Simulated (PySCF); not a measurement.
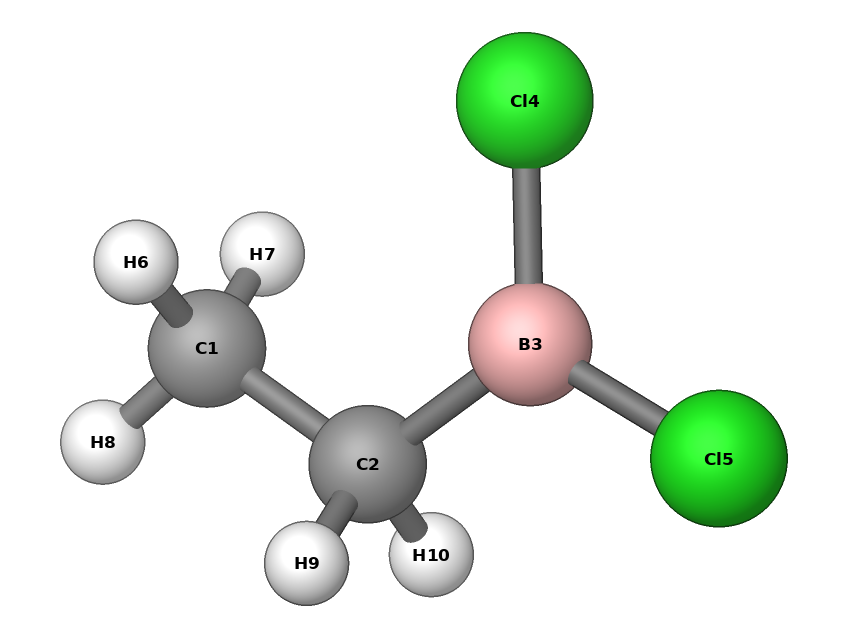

Computed geometry: GFN2-xTB optimisation. No frequency run is at hand to confirm it as a minimum. Properties computed with B3LYP/pcJ-1 indirect spin-spin coupling, non-relativistic, gas phase (PySCF 2.14.0). Isotopes: 11B, 13C, 1H.

Give the spin–spin coupling constants of these pairs, with the number of bonds between them: C2/B3, C1/B3, B3/H10, B3/H9, B3/H8, B3/H7, B3/H6.

| pair | bonds apart | J (Hz) |
| --- | --- | --- |
| C2, B3 | 1 | 70.7 |
| C1, B3 | 2 | −1.3 |
| B3, H10 | 2 | −4.6 |
| B3, H9 | 2 | −4.5 |
| B3, H8 | 3 | 14.2 |
| B3, H7 | 3 | 2.9 |
| B3, H6 | 3 | 2.9 |

The geometry is semi-empirical. Around B such bond lengths and angles can be off by a tenth of an ångström or more and by several degrees, and values that hang on the shape move with them.

Timing: the B3LYP/pcJ-1 indirect spin-spin coupling run behind this (10 atoms in its input) needed 18 s on one thread (processor not recorded).
